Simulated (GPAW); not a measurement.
Calculation of the molecule and its ions, with input and output: SnHCl2F (part 1 of 3)

The run: calculation of the molecule and its ions of SnHCl2F, SMILES [F][SnH]([Cl])[Cl]. Method and program: RPBE/dzp, scalar-relativistic datasets (GPAW 26.7.0).

The run did not end well. The geometry comes from this level: PBE0-D4/def2-TZVP.

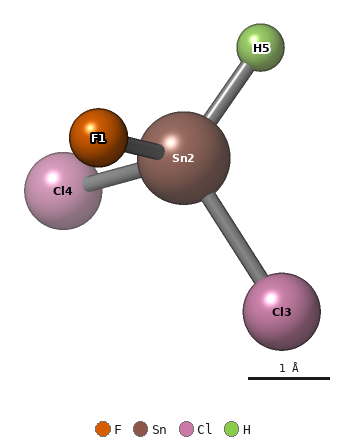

*The structure (ball-and-stick view, seen at a tilt; atoms are numbered from 1 in the order of the input). Sticks mark near contacts.*

The input (run.py)
```python
from ase.io import read
from gpaw import GPAW

atoms = read("run.sdf")
atoms.center(vacuum=4.5)

energies = {}
for name, charge, unpaired in [("neutral", 0, 0), ("oxidised", 1, 1)]:
    atoms.set_initial_magnetic_moments([unpaired / len(atoms)] * len(atoms))
    gpaw_calc = GPAW(mode="lcao",
                     charge=charge,
                     xc="RPBE",
                     h=0.22,
                     maxiter=100,
                     occupations={"name": "fermi-dirac", "width": 0.0, "fixmagmom": unpaired > 0},
                     basis="dzp",
                     symmetry="off",
                     txt="-")
    atoms.calc = gpaw_calc
    energies[name] = atoms.get_potential_energy()
    print(f'{name:10} {energies[name]:12.5f} eV')

ip = energies["oxidised"] - energies["neutral"]
print(f"Vertical IP             {ip:.3f} eV")
```

File run.sdf
```

     RDKit          3D

  5  4  0  0  0  0  0  0  0  0999 V2000
    0.1827   -0.3752    1.8322 F   0  0  0  0  0  0  0  0  0  0  0  0
    0.1235    0.0943   -0.0090 Sn  0  0  0  0  0  4  0  0  0  0  0  0
    0.4959   -1.8579   -1.1512 Cl  0  0  0  0  0  0  0  0  0  0  0  0
   -2.0302    0.7759   -0.3980 Cl  0  0  0  0  0  0  0  0  0  0  0  0
    1.2778    1.2892   -0.3154 H   0  0  0  0  0  0  0  0  0  0  0  0
  2  1  1  0
  3  2  1  0
  4  2  1  0
  5  2  1  0
M  END
$$$$
```

Run on 1 thread of Arm Neoverse V1, 24 GiB of memory available, shared host.

Command:
```bash
python run.py > run.log
```

What the program printed
```
__  _  _
 | _ |_)|_||  |
 |__||  | ||/\| - 26.7.0

units:  Angstrom and eV
cores:  1
OpenMP: False

Versions:
  Python: 3.12.14
  ASE:    3.29.0
  Numpy:  2.5.5
  Scipy:  1.18.1
  Libxc:  7.0.0

        _gpaw.cpython-312-aarch64-linux-gnu.so

Input parameters:
  mode=LCAO(),
  basis={'default': 'dzp'},
  charge=0.0,
  h=0.22,
  maxiter=100,
  occupations=Occupations(name='fermi-dirac', width=0.0, fixmagmom=False),
  symmetry=Symmetry(point_group=False, time_reversal=False),
  xc=XC(name='RPBE')
        .-----------------------------.
       /|                             |
      / |                             |
     /  |                             |
    /   |                             |
   /    |                             |
  /     |                             |
 *      |                             |
 |      |                             |
 |      |            F                |
 |      |                             |
 |      |       Cl   Sn H             |
 |      |                             |
 |      |                             |
 |      |            Cl               |
 |      .-----------------------------.
 |     /                             /
 |    /                             /
 |   /                             /
 |  /                             /
 | /                             /
 |/                             /
 *-----------------------------*

Atoms  # Å, Bohr magnetons
|   | symbol |        x |        y |        z |    initial magnetic moments |
|---|--------|----------|----------|----------|-----------------------------|
| 0 |      F | 6.712900 | 5.982700 | 7.483400 | ( 0.0000,  0.0000,  0.0000) |
| 1 |     Sn | 6.653700 | 6.452200 | 5.642200 | ( 0.0000,  0.0000,  0.0000) |
| 2 |     Cl | 7.026100 | 4.500000 | 4.500000 | ( 0.0000,  0.0000,  0.0000) |
| 3 |     Cl | 4.500000 | 7.133800 | 5.253200 | ( 0.0000,  0.0000,  0.0000) |
| 4 |      H | 7.808000 | 7.647100 | 5.335800 | ( 0.0000,  0.0000,  0.0000) |

Unit cell  # Å
| periodic |         x |         y |         z |   lengths |    angles |
|----------|-----------|-----------|-----------|-----------|-----------|
|       no | 12.308000 |  0.000000 |  0.000000 | 12.308000 | 90.000000 |
|       no |  0.000000 | 12.147100 |  0.000000 | 12.147100 | 90.000000 |
|       no |  0.000000 |  0.000000 | 11.983400 | 11.983400 | 90.000000 |

Number of symmetries: 1
Symmetry operations  # r_c * U_cc + t_c -> r_c
|   | kind |            matrix            |
|---|------|------------------------------|
| 0 |  E   |  1, 0, 0,  0, 1, 0,  0, 0, 1 |

BZ-sampling:
  Number of BZ points: 1
  Number of IBZ points: 1

  Monkhorst-Pack size: [1, 1, 1]
  Monkhorst-Pack shift: [0, 0, 0]

K-points  # in reciprocal-cell coordinates
|   |                                coordinates |     weight |
|---|--------------------------------------------|------------|
| 0 | (  0.00000000,   0.00000000,   0.00000000) | 1.00000000 |

basis functions: 67
Spin-components: 1 (collinear spins)
Bands:           22
Projectors:      24
Spin-degeneracy: 2
Datatype:        <class 'float'>

  Storage: CPU
  Wave functions: 11_792 bytes (11_792 per core)

Parallelization:
  kpt:    1
  domain: 1
  band:   1

Density:
  Valence electrons: 36.0
  Components: 1
  Grid points: [56 56 56]
  Charge: 0.0  # |e|

Potential:
  Grid points: [56 56 56]

species:
  F:
    name:    Fluorine
    Z:       9.0
    valence: 7
    core:    2
    charge:  0.0  # [|e|]
    file:    F.RPBE.gz
    compensation charges:
      type: gauss
      rc: 0.20  # [Å]
      lmax: 2
    cutoffs:
      filter: 1.14  # [Å]
      core: 0.74  # [Å]
    projectors
    | kind |    occ | energy [eV] | rcut [Å] |
    |------|--------|-------------|----------|
    |   2s |  2.000 |     -29.979 |    0.635 |
    |   2p |  5.000 |     -11.057 |    0.635 |
    |    s |        |      -2.768 |    0.635 |
    |    p |        |      16.154 |    0.635 |
    |    d |        |       0.000 |    0.635 |

    LCAO basis set for F:
      Name: dzp
      File: F.dzp.basis.gz
      Number of radial functions: 5
      Number of spherical harmonics: 13
        l=0, rc=3.8594 Bohr: 2s-sz confined orbital
        l=1, rc=4.8750 Bohr: 2p-sz confined orbital
        l=0, rc=2.0156 Bohr: 2s-dz split-valence wave
        l=1, rc=2.6094 Bohr: 2p-dz split-valence wave
        l=2, rc=4.8750 Bohr: d-type Gaussian polarization
      Number of RI-basis functions 0

  Sn:
    name:    Tin
    Z:       50.0
    valence: 14
    core:    36
    charge:  0.0  # [|e|]
    file:    Sn.RPBE.gz
    compensation charges:
      type: gauss
      rc: 0.38  # [Å]
      lmax: 2
    cutoffs:
      filter: 2.23  # [Å]
      core: 2.35  # [Å]
    projectors
    | kind |    occ | energy [eV] | rcut [Å] |
    |------|--------|-------------|----------|
    |   5s |  2.000 |     -10.465 |    1.201 |
    |   5p |  2.000 |      -3.644 |    1.270 |
    |   4d | 10.000 |     -25.852 |    1.185 |
    |    s |        |      16.747 |    1.201 |
    |    p |        |      23.567 |    1.270 |
    |    d |        |       1.359 |    1.185 |

    LCAO basis set for Sn:
      Name: dzp
      File: Sn.dzp.basis.gz
      Number of radial functions: 7
      Number of spherical harmonics: 23
        l=0, rc=7.1250 Bohr: 5s-sz confined orbital
        l=1, rc=9.5469 Bohr: 5p-sz confined orbital
        l=2, rc=4.0625 Bohr: 4d-sz confined orbital
        l=0, rc=4.1250 Bohr: 5s-dz split-valence wave
        l=1, rc=5.6719 Bohr: 5p-dz split-valence wave
        l=2, rc=2.5938 Bohr: 4d-dz split-valence wave
        l=2, rc=9.5469 Bohr: d-type Gaussian polarization
      Number of RI-basis functions 0

  Cl:
    name:    Chlorine
    Z:       17.0
    valence: 7
    core:    10
    charge:  0.0  # [|e|]
    file:    Cl.RPBE.gz
    compensation charges:
      type: gauss
      rc: 0.25  # [Å]
      lmax: 2
    cutoffs:
      filter: 1.40  # [Å]
      core: 1.49  # [Å]
    projectors
    | kind |    occ | energy [eV] | rcut [Å] |
    |------|--------|-------------|----------|
    |   3s |  2.000 |     -20.687 |    0.794 |
    |   3p |  5.000 |      -8.572 |    0.794 |
    |    s |        |       6.524 |    0.794 |
    |    p |        |      18.639 |    0.794 |
    |    d |        |       0.000 |    0.794 |

    LCAO basis set for Cl:
      Name: dzp
      File: Cl.dzp.basis.gz
      Number of radial functions: 5
      Number of spherical harmonics: 13
        l=0, rc=5.1719 Bohr: 3s-sz confined orbital
        l=1, rc=6.2656 Bohr: 3p-sz confined orbital
        l=0, rc=2.8281 Bohr: 3s-dz split-valence wave
        l=1, rc=3.5156 Bohr: 3p-dz split-valence wave
        l=2, rc=6.2656 Bohr: d-type Gaussian polarization
      Number of RI-basis functions 0

  H:
    name:    Hydrogen
    Z:       1.0
    valence: 1
    core:    0
    charge:  0.0  # [|e|]
    file:    H.RPBE.gz
    compensation charges:
      type: gauss
      rc: 0.15  # [Å]
      lmax: 2
    cutoffs:
      filter: 0.85  # [Å]
      core: 0.53  # [Å]
    projectors
    | kind |    occ | energy [eV] | rcut [Å] |
    |------|--------|-------------|----------|
    |   1s |  1.000 |      -6.572 |    0.476 |
    |    s |        |      20.639 |    0.476 |
    |    p |        |       0.000 |    0.476 |

    LCAO basis set for H:
      Name: dzp
      File: H.dzp.basis.gz
      Number of radial functions: 3
      Number of spherical harmonics: 5
        l=0, rc=6.4219 Bohr: 1s-sz confined orbital
        l=0, rc=3.6094 Bohr: 1s-dz split-valence wave
        l=1, rc=6.4219 Bohr: p-type Gaussian polarization
      Number of RI-basis functions 0

Reference energy: -195866.516114  # eV

eigensolver:
  <gpaw.new.lcao.eigensolver.LCAOEigensolver object at 0xe106402a4c20>
density mixing:
  MSR1-Mixer
  Pratt-step length: 0.05
  Maximum mixing coefficient: 0.75
  Old densities: 10
  SVD Regularization: 0.005
  Good broyden scale: 1.0
  Trust region scale: 1.0
  Backstep threshold: 4.0
  History deletion threshold: 6.0
  Fourier metric: weight=20.0, sigma=0.015

occupation numbers:
  # Zero width

FastPoissonSolver using
    Stencil: 6*3+1=19 point O(h^6) finite-difference Laplacian
    FFT axes: []
    FST axes: [np.int64(0), np.int64(1), np.int64(2)]

xc functional:
  name: RPBE with 2 nearest neighbor stencil
interpolation: tri-quintic # 5. degree polynomial

        .-----------------------------.
       /|                             |
      / |                             |
     /  |                             |
    /   |                             |
   /    |                             |
  /     |                             |
 *      |                             |
 |      |                             |
 |      |            F                |
 |      |                             |
 |      |       Cl   Sn H             |
 |      |                             |
 |      |                             |
 |      |            Cl               |
 |      .-----------------------------.
 |     /                             /
 |    /                             /
 |   /                             /
 |  /                             /
 | /                             /
 |/                             /
 *-----------------------------*

Atoms  # Å, Bohr magnetons
|   | symbol |        x |        y |        z |    initial magnetic moments |
|---|--------|----------|----------|----------|-----------------------------|
| 0 |      F | 6.712900 | 5.982700 | 7.483400 | ( 0.0000,  0.0000,  0.0000) |
| 1 |     Sn | 6.653700 | 6.452200 | 5.642200 | ( 0.0000,  0.0000,  0.0000) |
| 2 |     Cl | 7.026100 | 4.500000 | 4.500000 | ( 0.0000,  0.0000,  0.0000) |
| 3 |     Cl | 4.500000 | 7.133800 | 5.253200 | ( 0.0000,  0.0000,  0.0000) |
| 4 |      H | 7.808000 | 7.647100 | 5.335800 | ( 0.0000,  0.0000,  0.0000) |

Unit cell  # Å
| periodic |         x |         y |         z |   lengths |    angles |
|----------|-----------|-----------|-----------|-----------|-----------|
|       no | 12.308000 |  0.000000 |  0.000000 | 12.308000 | 90.000000 |
|       no |  0.000000 | 12.147100 |  0.000000 | 12.147100 | 90.000000 |
|       no |  0.000000 |  0.000000 | 11.983400 | 11.983400 | 90.000000 |

Number of symmetries: 1
Symmetry operations  # r_c * U_cc + t_c -> r_c
|   | kind |            matrix            |
|---|------|------------------------------|
| 0 |  E   |  1, 0, 0,  0, 1, 0,  0, 0, 1 |

BZ-sampling:
  Number of BZ points: 1
  Number of IBZ points: 1

  Monkhorst-Pack size: [1, 1, 1]
  Monkhorst-Pack shift: [0, 0, 0]

K-points  # in reciprocal-cell coordinates
|   |                                coordinates |     weight |
|---|--------------------------------------------|------------|
| 0 | (  0.00000000,   0.00000000,   0.00000000) | 1.00000000 |

basis functions: 67
Spin-components: 1 (collinear spins)
Bands:           22
Projectors:      24
Spin-degeneracy: 2
Datatype:        <class 'float'>

  Storage: CPU
  Wave functions: 11_792 bytes (11_792 per core)

Parallelization:
  kpt:    1
  domain: 1
  band:   1

Density:
  Valence electrons: 36.0
  Components: 1
  Grid points: [56 56 56]
  Charge: 0.0  # |e|

Potential:
  Grid points: [56 56 56]

species:
  F:
    name:    Fluorine
    Z:       9.0
    valence: 7
    core:    2
    charge:  0.0  # [|e|]
    file:    F.RPBE.gz
    compensation charges:
      type: gauss
      rc: 0.20  # [Å]
      lmax: 2
    cutoffs:
      filter: 1.14  # [Å]
      core: 0.74  # [Å]
    projectors
    | kind |    occ | energy [eV] | rcut [Å] |
    |------|--------|-------------|----------|
    |   2s |  2.000 |     -29.979 |    0.635 |
    |   2p |  5.000 |     -11.057 |    0.635 |
    |    s |        |      -2.768 |    0.635 |
    |    p |        |      16.154 |    0.635 |
    |    d |        |       0.000 |    0.635 |
```

Cost: the GPAW run behind this (5 atoms in its input) lasted 1.7 min of wall time on one thread of Arm Neoverse V1. The machine was shared with other jobs, which can slow a run.
